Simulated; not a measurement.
## S on Mo(100): change of the work function

Aim: the work function of Mo(100) at several coverages of S (hollow site), and the dipole that each adsorbate carries.

Calculated with an electronic-structure code; plane-wave DFT, PBE, built-in PAW.

## 1. The starting structure

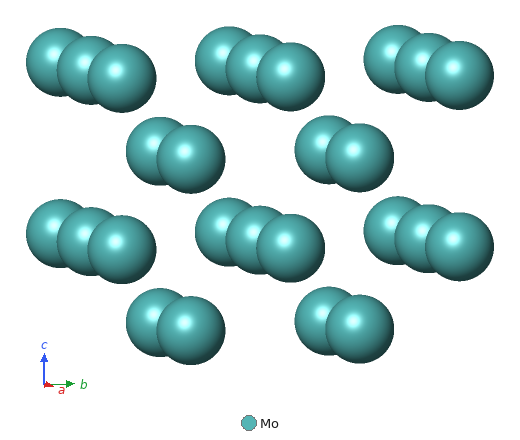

Start, viewed from the side, with the c axis up; molybdenum teal. 2×2×1 cells are drawn. Some periodic images of atoms are drawn too.

The cell holds 4 atoms: 4 Mo. Cell: a = 3.150 Å, b = 3.150 Å, c = 22.725 Å, α = 90.0°, β = 90.0°, γ = 90.0°. Vacuum lies along c.

## 2. The clean slab

The bare slab comes first, as the zero from which every change is counted. The two lowest layers are held at bulk places and the upper ones relax. The dipole correction removes the false field that a one-sided slab makes across the periodic vacuum, so each face gets a flat vacuum level of its own.

input.yaml

```yaml
crystal:
  lattice:
    - [3.15, 0.0, 0.0]
    - [0.0, 3.15, 0.0]
    - [0.0, 0.0, 22.725]
  atoms:
    - { symbol: Mo, position: [0.5, 0.5, 0.396039604] }
    - { symbol: Mo, position: [0.0, 0.0, 0.4653465347] }
    - { symbol: Mo, position: [0.5, 0.5, 0.5346534653] }
    - { symbol: Mo, position: [0.0, 0.0, 0.603960396] }
kpoints:
  mp_grid: { grid: [12, 12, 1] }
hamiltonian:
  xc: pbe
scf:
  occupations: { method: fermi_dirac, width: 0.1 }
  convergence: { dr2_threshold: 1.0e-08 }
efield:
  axis: 3
  dipole_correction: true
  ramp_position: 0.97
  ramp_width: 0.06
relax:
  f_tol: 0.02
  max_steps: 60
  constraints: [{ sites: [0, 1] }]
output:
  write_potential: true
  write_density: true
  volumetric_format: npy
```

On the command line:

```sh
$ dft run input.yaml --threads 4 --pin off --max-ram 16384MiB --backend cpu --events-out ev --progress --plain --runs-dir out
```

Numbers of over 12 decimals in the logs are rounded to 6 here.

Output:

```text
Engine: dft, aarch64-unknown-linux-gnu
Pseudopotentials: kind: paw
Pseudopotential: Mo, paw, valence charge 14, recommended cutoff 420 eV (normal), Mo.paw
Functional definition: PBE
  parameter kappa = 0.804
  parameter beta = 0.066725
  exchange = pbe_x(kappa = kappa, mu = beta*pi^2/3)
  correlation = pbe_c(beta = beta)
Crystal: 4 atoms, lattice volume = 225.489 Å³
Basis set: ecut = 420 eV, 4451 PW (Γ), exchange–correlation on 48×48×320 points (8 copies of the dense FFT grid, shifted against one another)
Bands: 34, of which v1, the nominal top of the filled ones, is band 28 counted from 1 (27 counted from 0)
Symmetry: 8 space group operations
k-points: 28 of 144
Non-local potential: Mo, projectors of the file, l = 0: 3, l = 1: 2, l = 2: 2, l = 3: 1
PAW form: soft (Blöchl's): semilocal exchange-correlation on the pseudo side does not see the compensation charge
PAW one-centre angular grid: Mo, 590 points (default); XC on 64 Gauss nodes
Initial density: superposition of atomic densities (neutral atoms: chi_scale 0, normalization atom), corrected by the library's trained network
Initial wavefunctions: pseudopotential atomic-orbital guess
Functional: x = pbe(κ = 0.804, μ = 0.219515), c = pbe(β = 0.066725)
SCF iter   1: F=—  HF=-19819.857183 eV  |F-HF|=—  |Δ(HF+E_count)|=         —  Δρ=6.46e-3  dr2=1.68e-1  ethr=1.77e-3  p=0.000 e·Å  D=5.31e-14 V/Å  ΔV_dip=-0.00 eV  dr2_dipole=4.23e-8  V_vac-E_F(+/−)=4.13/4.13 eV  ⟨swp⟩=7.9  Hψ=4534  notcnv=0
efield: sawtooth ramp at fractional position 0.9700 (set: `efield.ramp_position`, or a place that a band, a saddle search or an elastic batch's reference lends), width 0.0600; the density the first Hamiltonian is built on has a dipole p = 0.000 e·Å; the dipole correction subtracts the counter field D = 5.31e-14 V/Å, which shifts the + side's vacuum level by -0.00 eV against the − side's; the planar-averaged density in the ramp window peaks in size at 6.3e-6 e/Å³
preconditioner: auto → LDOS  [metal: Δε(μ)=0.004 eV  Ē_g=3.404 eV  σ=0.100 eV  W_gap=0.01  n_scr=42 (ndim 8)  ℏωp=12.1 eV  f_vac=0.620  D(μ)=5.04/eV (n_scr^D=18)  β→1.0]
SCF iter   2: F=—  HF=-19819.835507 eV  |F-HF|=—  |Δ(HF+E_count)|=   2.17e-2  Δρ=3.81e-3  dr2=6.65e-2  ethr=2.99e-4  p=-0.000 e·Å  D=-4.00e-6 V/Å  ΔV_dip=0.00 eV  dr2_dipole=5.03e-8  V_vac-E_F(+/−)=3.88/3.88 eV  ⟨swp⟩=2.1  Hψ=1706  notcnv=0
SCF iter   3: F=—  HF=-19819.832402 eV  |F-HF|=—  |Δ(HF+E_count)|=   3.10e-3  Δρ=9.68e-4  dr2=4.70e-3  ethr=1.19e-4  p=0.000 e·Å  D=4.44e-7 V/Å  ΔV_dip=-0.00 eV  dr2_dipole=8.26e-9  V_vac-E_F(+/−)=3.92/3.92 eV  ⟨swp⟩=2.0  Hψ=1362  notcnv=0
SCF iter   4: F=—  HF=-19819.832390 eV  |F-HF|=—  |Δ(HF+E_count)|=   1.28e-5  Δρ=2.83e-4  dr2=4.47e-4  ethr=8.39e-6  p=0.000 e·Å  D=1.14e-6 V/Å  ΔV_dip=-0.00 eV  dr2_dipole=1.89e-12  V_vac-E_F(+/−)=3.88/3.88 eV  ⟨swp⟩=2.2  Hψ=1282  notcnv=0
SCF iter   5: F=—  HF=-19819.832356 eV  |F-HF|=—  |Δ(HF+E_count)|=   3.39e-5  Δρ=7.75e-5  dr2=1.80e-5  ethr=7.98e-7  p=0.000 e·Å  D=1.07e-6 V/Å  ΔV_dip=-0.00 eV  dr2_dipole=2.30e-11  V_vac-E_F(+/−)=3.87/3.87 eV  ⟨swp⟩=2.6  Hψ=1580  notcnv=0
SCF iter   6: F=—  HF=-19819.832363 eV  |F-HF|=—  |Δ(HF+E_count)|=   7.48e-6  Δρ=2.58e-5  dr2=3.87e-6  ethr=3.22e-8  p=0.000 e·Å  D=6.49e-7 V/Å  ΔV_dip=-0.00 eV  dr2_dipole=3.10e-11  V_vac-E_F(+/−)=3.87/3.87 eV  ⟨swp⟩=2.8  Hψ=1817  notcnv=0
SCF iter   7: F=—  HF=-19819.832426 eV  |F-HF|=—  |Δ(HF+E_count)|=   6.27e-5  Δρ=7.78e-6  dr2=1.65e-7  ethr=6.91e-9  p=0.000 e·Å  D=3.86e-7 V/Å  ΔV_dip=-0.00 eV  dr2_dipole=2.72e-12  V_vac-E_F(+/−)=3.87/3.87 eV  ⟨swp⟩=2.1  Hψ=1328  notcnv=0
SCF iter   8: F=—  HF=-19819.832426 eV  |F-HF|=—  |Δ(HF+E_count)|=   2.54e-7  Δρ=2.79e-6  dr2=1.63e-8  ethr=2.94e-10  p=0.000 e·Å  D=2.09e-7 V/Å  ΔV_dip=-0.00 eV  dr2_dipole=4.63e-13  V_vac-E_F(+/−)=3.87/3.87 eV  ⟨swp⟩=2.8  Hψ=1941  notcnv=0
SCF iter   9: F=-19819.832426 eV  HF=-19819.832426 eV  |F-HF|=1.78e-9  |Δ(HF+E_count)|=   7.14e-8  Δρ=7.77e-7  dr2=2.00e-9  ethr=1.79e-11  p=0.000 e·Å  D=7.87e-8 V/Å  ΔV_dip=-0.00 eV  dr2_dipole=1.30e-14  V_vac-E_F(+/−)=3.87/3.87 eV  ⟨swp⟩=10.3  Hψ=6762  notcnv=0
SCF 1 converged in 9 iterations: F = -19819.832426 eV  dr2 = 2.00e-9
  greatest PAW one-centre occupation: 0.998 electrons in one spin orbital (limit 2), on the Mo atom at site 3 (counted from 0), in its partial waves of l = 0
relax step   1: F+E_penalty+E_count = -19819.83242618 eV  Δ(F+E_penalty+E_count) = +0.000e0 eV  max|allowed force component| = 1.563e0 eV/Å  Δτ_max = 0.0000 Å  (9 SCF iters, accepted)
Initial density: handed on by an earlier stage of this run
Initial wavefunctions: those handed on with the density
iter 1 solved again at ethr=1.37e-3 eV; its pass at ethr=3.10e-3 eV (dr2=7.67e-1 eV) is discarded
SCF iter   1: F=—  HF=-19819.972387 eV  |F-HF|=—  |Δ(HF+E_count)|=         —  Δρ=1.17e-2  dr2=8.97e-1  ethr=1.37e-3  p=0.000 e·Å  D=2.00e-6 V/Å  ΔV_dip=-0.00 eV  dr2_dipole=1.48e-1  V_vac-E_F(+/−)=3.95/3.95 eV  ⟨swp⟩=1.7  Hψ=3994  notcnv=0
efield: sawtooth ramp at fractional position 0.9700 (set: `efield.ramp_position`, or a place that a band, a saddle search or an elastic batch's reference lends), width 0.0600; the density the first Hamiltonian is built on has a dipole p = 0.000 e·Å; the dipole correction subtracts the counter field D = 2.00e-6 V/Å, which shifts the + side's vacuum level by -0.00 eV against the − side's; the planar-averaged density in the ramp window peaks in size at 3.6e-6 e/Å³
preconditioner: auto → LDOS  [metal: Δε(μ)=0.032 eV  Ē_g=3.589 eV  σ=0.100 eV  W_gap=0.08  n_scr=42 (ndim 8)  ℏωp=12.1 eV  f_vac=0.627  D(μ)=4.75/eV (n_scr^D=14)  β→1.0]
SCF iter   2: F=—  HF=-19819.959709 eV  |F-HF|=—  |Δ(HF+E_count)|=   1.27e-2  Δρ=6.99e-3  dr2=2.69e-1  ethr=1.37e-3  p=0.002 e·Å  D=1.33e-3 V/Å  ΔV_dip=-0.03 eV  dr2_dipole=5.55e-5  V_vac-E_F(+/−)=3.83/3.86 eV  ⟨swp⟩=2.6  Hψ=1633  notcnv=0
SCF iter   3: F=—  HF=-19819.938875 eV  |F-HF|=—  |Δ(HF+E_count)|=   2.08e-2  Δρ=3.48e-3  dr2=6.96e-2  ethr=4.81e-4  p=-0.001 e·Å  D=-5.15e-4 V/Å  ΔV_dip=0.01 eV  dr2_dipole=7.95e-4  V_vac-E_F(+/−)=3.89/3.88 eV  ⟨swp⟩=2.3  Hψ=1716  notcnv=0
SCF iter   4: F=—  HF=-19819.932358 eV  |F-HF|=—  |Δ(HF+E_count)|=   6.52e-3  Δρ=5.12e-4  dr2=1.23e-3  ethr=1.24e-4  p=-0.001 e·Å  D=-4.45e-4 V/Å  ΔV_dip=0.01 eV  dr2_dipole=5.08e-6  V_vac-E_F(+/−)=3.88/3.87 eV  ⟨swp⟩=2.0  Hψ=1281  notcnv=0
SCF iter   5: F=—  HF=-19819.932189 eV  |F-HF|=—  |Δ(HF+E_count)|=   1.69e-4  Δρ=2.46e-4  dr2=3.81e-4  ethr=2.19e-6  p=-0.000 e·Å  D=-3.42e-4 V/Å  ΔV_dip=0.01 eV  dr2_dipole=1.77e-5  V_vac-E_F(+/−)=3.88/3.87 eV  ⟨swp⟩=2.1  Hψ=1355  notcnv=0
[...]
SCF iter   4: F=—  HF=-19819.995783 eV  |F-HF|=—  |Δ(HF+E_count)|=   8.35e-4  Δρ=1.70e-4  dr2=7.94e-5  ethr=1.71e-5  p=0.002 e·Å  D=1.50e-3 V/Å  ΔV_dip=-0.03 eV  dr2_dipole=3.57e-8  V_vac-E_F(+/−)=3.83/3.87 eV  ⟨swp⟩=2.1  Hψ=1234  notcnv=0
SCF iter   5: F=—  HF=-19819.995790 eV  |F-HF|=—  |Δ(HF+E_count)|=   7.81e-6  Δρ=6.33e-5  dr2=2.25e-5  ethr=1.42e-7  p=0.002 e·Å  D=1.35e-3 V/Å  ΔV_dip=-0.03 eV  dr2_dipole=2.56e-6  V_vac-E_F(+/−)=3.83/3.86 eV  ⟨swp⟩=2.6  Hψ=1573  notcnv=0
SCF iter   6: F=—  HF=-19819.995792 eV  |F-HF|=—  |Δ(HF+E_count)|=   1.58e-6  Δρ=2.10e-5  dr2=1.94e-6  ethr=4.01e-8  p=0.002 e·Å  D=1.32e-3 V/Å  ΔV_dip=-0.03 eV  dr2_dipole=1.27e-7  V_vac-E_F(+/−)=3.83/3.86 eV  ⟨swp⟩=2.1  Hψ=1228  notcnv=0
SCF iter   7: F=—  HF=-19819.995852 eV  |F-HF|=—  |Δ(HF+E_count)|=   6.03e-5  Δρ=5.32e-6  dr2=1.22e-7  ethr=3.46e-9  p=0.002 e·Å  D=1.32e-3 V/Å  ΔV_dip=-0.03 eV  dr2_dipole=4.36e-9  V_vac-E_F(+/−)=3.83/3.86 eV  ⟨swp⟩=2.4  Hψ=1589  notcnv=0
SCF iter   8: F=—  HF=-19819.995852 eV  |F-HF|=—  |Δ(HF+E_count)|=   1.00e-7  Δρ=1.60e-6  dr2=1.75e-8  ethr=2.18e-10  p=0.002 e·Å  D=1.31e-3 V/Å  ΔV_dip=-0.03 eV  dr2_dipole=3.63e-9  V_vac-E_F(+/−)=3.83/3.86 eV  ⟨swp⟩=2.8  Hψ=1764  notcnv=0
SCF iter   9: F=-19819.995852 eV  HF=-19819.995852 eV  |F-HF|=9.71e-10  |Δ(HF+E_count)|=   8.04e-9  Δρ=5.20e-7  dr2=1.68e-9  ethr=1.79e-11  p=0.002 e·Å  D=1.32e-3 V/Å  ΔV_dip=-0.03 eV  dr2_dipole=8.97e-13  V_vac-E_F(+/−)=3.83/3.86 eV  ⟨swp⟩=9.5  Hψ=6427  notcnv=0
SCF 3 converged in 9 iterations: F = -19819.995852 eV  dr2 = 1.68e-9
relax step   3: F+E_penalty+E_count = -19819.99585247 eV  Δ(F+E_penalty+E_count) = -6.360e-2 eV  max|allowed force component| = 3.074e-2 eV/Å  Δτ_max = 0.0603 Å  (9 SCF iters, accepted)
SCF iter   1: F=—  HF=-19819.996165 eV  |F-HF|=—  |Δ(HF+E_count)|=         —  Δρ=8.57e-4  dr2=8.98e-3  ethr=9.06e-5  p=0.002 e·Å  D=1.32e-3 V/Å  ΔV_dip=-0.03 eV  dr2_dipole=1.81e-3  V_vac-E_F(+/−)=3.83/3.86 eV  ⟨swp⟩=1.9  Hψ=1536  notcnv=0
efield: sawtooth ramp at fractional position 0.9700 (set: `efield.ramp_position`, or a place that a band, a saddle search or an elastic batch's reference lends), width 0.0600; the density the first Hamiltonian is built on has a dipole p = 0.002 e·Å; the dipole correction subtracts the counter field D = 1.32e-3 V/Å, which shifts the + side's vacuum level by -0.03 eV against the − side's; the planar-averaged density in the ramp window peaks in size at 1.1e-6 e/Å³
preconditioner: auto → LDOS  [metal: Δε(μ)=0.033 eV  Ē_g=3.506 eV  σ=0.100 eV  W_gap=0.08  n_scr=42 (ndim 8)  ℏωp=12.1 eV  f_vac=0.625  D(μ)=4.83/eV (n_scr^D=14)  β→1.0]
SCF iter   2: F=—  HF=-19819.996021 eV  |F-HF|=—  |Δ(HF+E_count)|=   1.44e-4  Δρ=5.39e-4  dr2=2.47e-3  ethr=1.60e-5  p=0.001 e·Å  D=1.04e-3 V/Å  ΔV_dip=-0.02 eV  dr2_dipole=2.34e-5  V_vac-E_F(+/−)=3.84/3.86 eV  ⟨swp⟩=1.2  Hψ=1182  notcnv=0
SCF iter   3: F=—  HF=-19819.995899 eV  |F-HF|=—  |Δ(HF+E_count)|=   1.22e-4  Δρ=2.39e-4  dr2=4.91e-4  ethr=4.40e-6  p=0.002 e·Å  D=1.20e-3 V/Å  ΔV_dip=-0.03 eV  dr2_dipole=2.95e-5  V_vac-E_F(+/−)=3.83/3.86 eV  ⟨swp⟩=2.0  Hψ=1265  notcnv=0
SCF iter   4: F=—  HF=-19819.995857 eV  |F-HF|=—  |Δ(HF+E_count)|=   4.24e-5  Δρ=3.09e-5  dr2=3.13e-6  ethr=8.78e-7  p=0.002 e·Å  D=1.22e-3 V/Å  ΔV_dip=-0.03 eV  dr2_dipole=6.45e-9  V_vac-E_F(+/−)=3.83/3.86 eV  ⟨swp⟩=2.3  Hψ=1244  notcnv=0
SCF iter   5: F=—  HF=-19819.995925 eV  |F-HF|=—  |Δ(HF+E_count)|=   6.88e-5  Δρ=1.41e-5  dr2=1.17e-6  ethr=5.58e-9  p=0.002 e·Å  D=1.24e-3 V/Å  ΔV_dip=-0.03 eV  dr2_dipole=4.04e-8  V_vac-E_F(+/−)=3.83/3.86 eV  ⟨swp⟩=3.4  Hψ=1792  notcnv=0
SCF iter   6: F=—  HF=-19819.995926 eV  |F-HF|=—  |Δ(HF+E_count)|=   2.80e-7  Δρ=5.13e-6  dr2=1.86e-7  ethr=2.09e-9  p=0.002 e·Å  D=1.28e-3 V/Å  ΔV_dip=-0.03 eV  dr2_dipole=5.71e-10  V_vac-E_F(+/−)=3.83/3.86 eV  ⟨swp⟩=2.1  Hψ=1172  notcnv=0
SCF iter   7: F=—  HF=-19819.995926 eV  |F-HF|=—  |Δ(HF+E_count)|=   5.30e-8  Δρ=1.57e-6  dr2=1.27e-8  ethr=3.32e-10  p=0.002 e·Å  D=1.30e-3 V/Å  ΔV_dip=-0.03 eV  dr2_dipole=2.23e-9  V_vac-E_F(+/−)=3.83/3.86 eV  ⟨swp⟩=2.1  Hψ=1377  notcnv=0
SCF iter   8: F=-19819.995926 eV  HF=-19819.995926 eV  |F-HF|=1.34e-9  |Δ(HF+E_count)|=   1.53e-8  Δρ=7.40e-7  dr2=3.55e-9  ethr=1.79e-11  p=0.002 e·Å  D=1.31e-3 V/Å  ΔV_dip=-0.03 eV  dr2_dipole=4.23e-10  V_vac-E_F(+/−)=3.83/3.86 eV  ⟨swp⟩=9.5  Hψ=6468  notcnv=0
SCF 4 converged in 8 iterations: F = -19819.995926 eV  dr2 = 3.55e-9
relax step   4: F+E_penalty+E_count = -19819.99592565 eV  Δ(F+E_penalty+E_count) = -7.318e-5 eV  max|allowed force component| = 1.546e-2 eV/Å  Δτ_max = 0.0082 Å  (8 SCF iters, accepted)
NSCF: frozen V_eff on 28 k-points
the band table was solved once a step of the walk had ended and its energy, with any forces and stress, was formed, with the checks that follow a solve (4367 applications of the Hamiltonian). They found nothing against the state; the energy, forces and stress were not computed again (output.eigenvalues in the input reference)
WARN: The output density's exchange-correlation potential varies sharply where the density is thin. Do not read a vacuum level from v_tot or v_xc, or from such a field of the output density. On a cell that repeats whose density bears no net charge and no dipole along the vacuum's axis use v_es (v_loc + v_h of the components); under efield.dipole_correction with no amplitude use v_es + v_field, which holds any externa [...]
SCF converged after 8 iterations
Free energy (F): -19819.995926 eV
Harris-Foulkes:  -19819.995926 eV  (|F-HF|=1.34e-9)
Internal energy: -19819.831584 eV  (E = F + TS)
E sigma→0 (E₀):  -19819.913755 eV
Entropy (-TS):   -0.164342 eV (-41.086 meV/atom)
Fermi energy:    3.091665 eV
Dipole field:    D = 0.001336 V/Å  (p = 0.001665 e·Å, saw-weighted, corrected)
Work function:   Φ+ = 3.8304 eV   Φ− = 3.8607 eV
Levels:          The Fermi level and band energies are counted from a zero that moves with the ramp; work functions are not
--- Per-component energies (eV) ---
  E_band       = -1200.370314
  E_kinetic    = 1757.431237
  E_local      = -61048.384503  (includes V_loc(G=0)·N_el)
  E_nonlocal   = 576.034451
  E_hartree    = 29500.156884
  E_xc         = -728.348904
  E_vxc        = -908.366798  (∫ρ·V_xc dr)
  E_paw        = -12806.173053  (= ΣΔE_a)
  E_vpaw       = -577.392229  (= ΣTr[D̂ρ^β])
  E_aug_tail   = 0.000173  (compensation charges beyond the density's cutoff)
  E_efield     = 0.000001  (sawtooth field / dipole correction)
  E_vefield    = 0.001109  (∫n·V_field dr)
  E_ewald      = 22929.452132
  E_smearing   = -0.164342  (= −TS)
  E_closure    = -0.000000  (closes the sum)
  Σ components = -19819.995926   (vs F -19819.995926, Δ=0.00e0)
--- Forces (eV/Å), atoms counted from 1 ---
  atom   1  Mo     0.00000000     0.00000000     1.65152032
  atom   2  Mo    -0.00000000    -0.00000000    -1.62582730
  atom   3  Mo    -0.00000000     0.00000000    -0.01546452
  atom   4  Mo    -0.00000000    -0.00000000    -0.01025982
  max |Σ_I F_I| component: 3.13e-5 eV/Å
--- Band table (eV; the first three rows and the last of 28) ---
  k-point 0: bands = [... 24 lower, 2.2590, 2.3854, 2.7744, 2.7744, 2.9609, 3.1738, 3.5683, 4.0581, ... 2 higher]
  k-point 1: bands = [... 24 lower, 2.1366, 2.5640, 2.6745, 2.8675, 3.0661, 3.2840, 3.3118, 4.2016, ... 2 higher]
  k-point 2: bands = [... 24 lower, 1.7856, 2.4339, 2.6427, 2.8755, 3.0846, 3.3152, 3.7837, 4.2707, ... 2 higher]
  k-point 27: bands = [... 24 lower, 2.0985, 2.0985, 4.6522, 4.7294, 4.7294, 4.7682, 5.2975, 5.5297, ... 2 higher]
--- Relaxed structure (4 steps of the walk, 4 accepted, 0 SCFs on fresh bases) ---
  F+E_penalty+E_count = -19819.99592565 eV   max|allowed force component| = 1.546e-2 eV/Å
  atoms:
    - { symbol: Mo, position: [0.500000, 0.500000, 0.396039604] }
    - { symbol: Mo, position: [0.0, 0.0, 0.4653465347] }
    - { symbol: Mo, position: [0.500000, 0.500000, 0.537601] }
    - { symbol: Mo, position: [-7.781659398498363e-18, 0, 0.598409] }
```

The job ended after 19 s (4 threads of Arm Neoverse V1, shared host; peak memory 0.56 GiB).

Step by step:

| step | energy less that of the first step (eV) | largest force component (eV/Å) |
| --- | --- | --- |
| 1 | 0.0000 | 1.5631 |
| 2 | -0.0998 | 1.2124 |
| 3 | -0.1634 | 0.0307 |
| 4 | -0.1635 | 0.0155 |

Forces are held to the 8 operations that the run works with; a distortion that breaks them can't arise in this run.

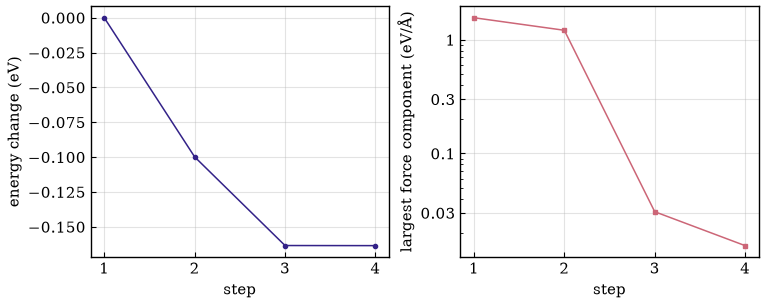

Energy and largest force along the relaxation.

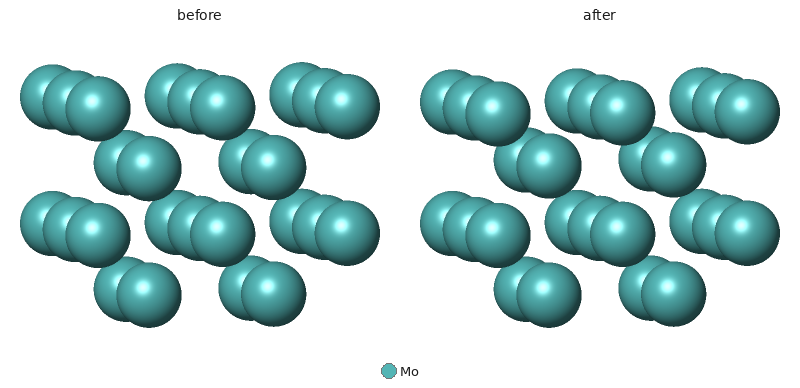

Before and after, at one scale.

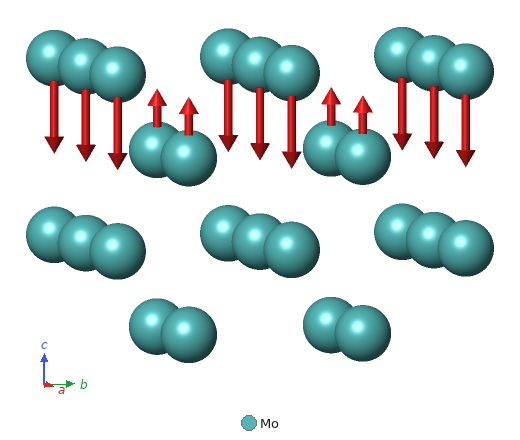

Displacements in the relaxation, exaggerated; the longest in the cell stands for 0.13 Å. 2×2×1 cells are drawn. Some periodic images of atoms are drawn too.

The atoms that moved most (Å):

| atom | dx | dy | dz | length |
| --- | --- | --- | --- | --- |
| Mo4 | 0.000 | 0.000 | -0.126 | 0.126 |
| Mo3 | 0.000 | 0.000 | 0.067 | 0.067 |

Numbers from this step:

| Property | Result |
| --- | --- |
| energy at zero smearing | -19819.9138 eV |
| work function, upper face | 3.830 eV |
| work function, lower face | 3.861 eV |
| dipole along the normal | 0.001665 e·Å |
| step between the vacuum levels | -0.03036 eV |

Running mean over 1.575 Å of the planar mean; the ramp of the sawtooth is left out. Electron's electrostatic potential energy less the Fermi level against z:

| z (Å) | electron's electrostatic potential energy less the Fermi level (eV) |
| --- | --- |
| 3 | 3.86 |
| 4 | 3.86 |
| 5 | 3.85 |
| 6 | 3.78 |
| 7 | 3.14 |
| 8 | -2.54 |
| 9 | -11.4 |
| 10 | -12.3 |
| 11 | -12.1 |
| 12 | -12.7 |
| 13 | -14.4 |
| 14 | -9.24 |
| 15 | 1.07 |
| 16 | 3.54 |
| 17 | 3.80 |
| 18 | 3.83 |
| 19 | 3.83 |

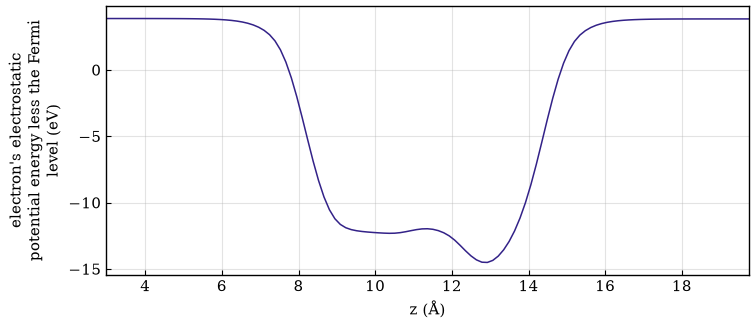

Electron's electrostatic potential energy less the Fermi level, plotted against z.

The relaxation took 4 steps and lowered the energy by 0.16 eV; the largest force on the free atoms ends at 0.015 eV/Å.

The work function of the upper face is 3.83 eV.

(Continued in part 2 of 4.)

[Logs are printed without paths, hosts, clocks, repeated set-up lines and the standing remarks that a program may print on its own settings, such as how far it seeks lower states.]

[Hosts, paths, dates, database ids (printed as entryN), source tags and the programs' standing remarks are cut or masked in the printed files.]

[Maps of the electrostatic potential energy from the program leave out the sawtooth potential of an applied field or a dipole correction, so their vacuum need not be flat; planar profiles and work functions include it.]
